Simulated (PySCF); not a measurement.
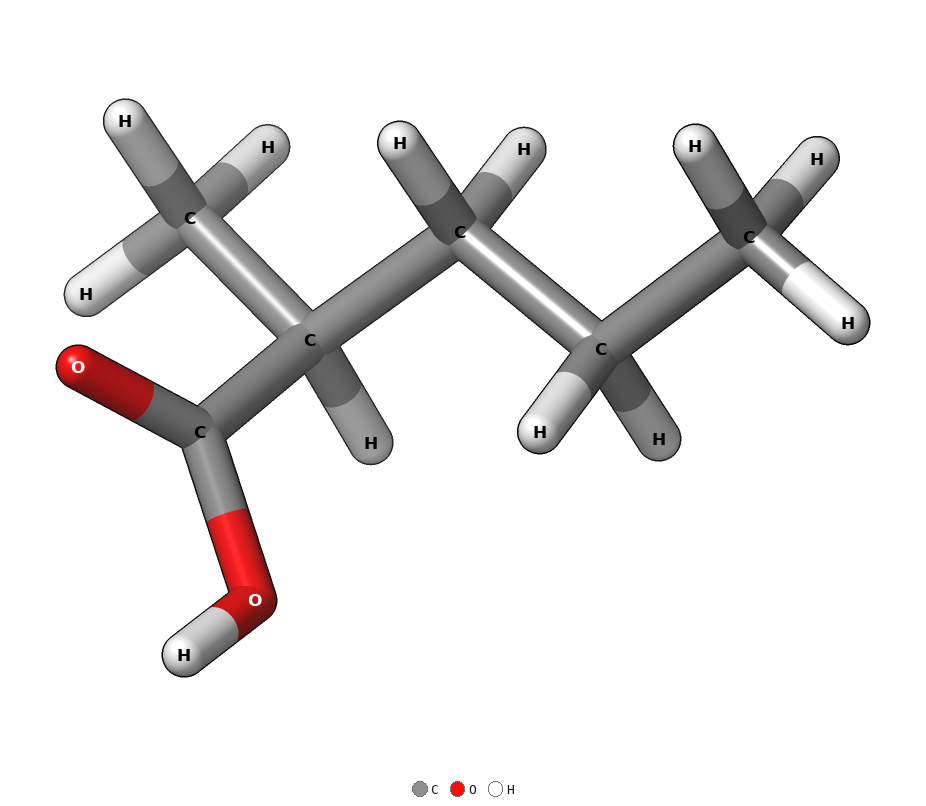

Geometry: an image of a reaction path computed with GFN2-xTB, not a minimum. Method: PBE0/pcSseg-1, gas phase (PySCF 2.14.0).

Question: Give the dipole moment at this level.

Answer: 1.70 D.

Question: Estimate the LUMO energy (Kohn–Sham orbital).

Answer: 0.33 eV.

Question: Estimate the HOMO energy (Kohn–Sham orbital).

Answer: −7.97 eV.

The PBE0/pcSseg-1 NMR shielding run behind this (20 atoms in its input) needed 40 s (wall time) on one thread of Intel Xeon Platinum 8488C, with a peak memory of 0.89 GiB. The host was shared, so the time is rough.
